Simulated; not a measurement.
# Bands of H-GaAs-H chair bilayer along high-symmetry lines

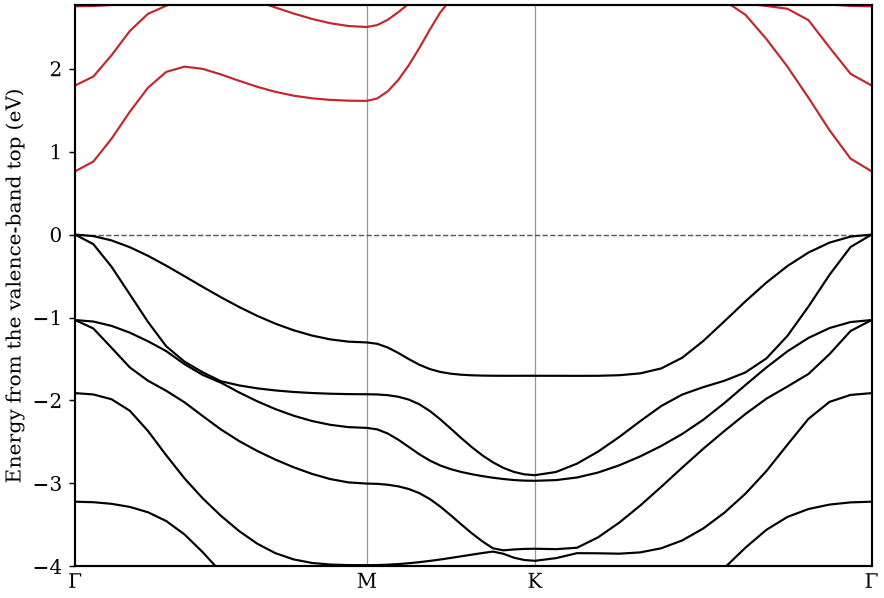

H-GaAs-H chair bilayer, a = 4.047 Å in the plane. These bands were calculated with the PBE functional (a plane-wave cutoff of 420 eV and 12 × 12 × 1 k-points). Zero is the top of the valence band.

Both band edges lie at Γ on this path. The gap is 0.76 eV and direct on this path, to within 0.01 eV. PBE as a rule gives too small a gap, so the measured one is probably larger. Spin–orbit coupling isn't included.

The run (SCF, bands and DOS, PBE-D3(BJ), GaAsH2, 8 atoms, k-mesh 12×12×1, cutoff 420 eV) took 39 s on 4 threads of Arm Neoverse V2, shared host.
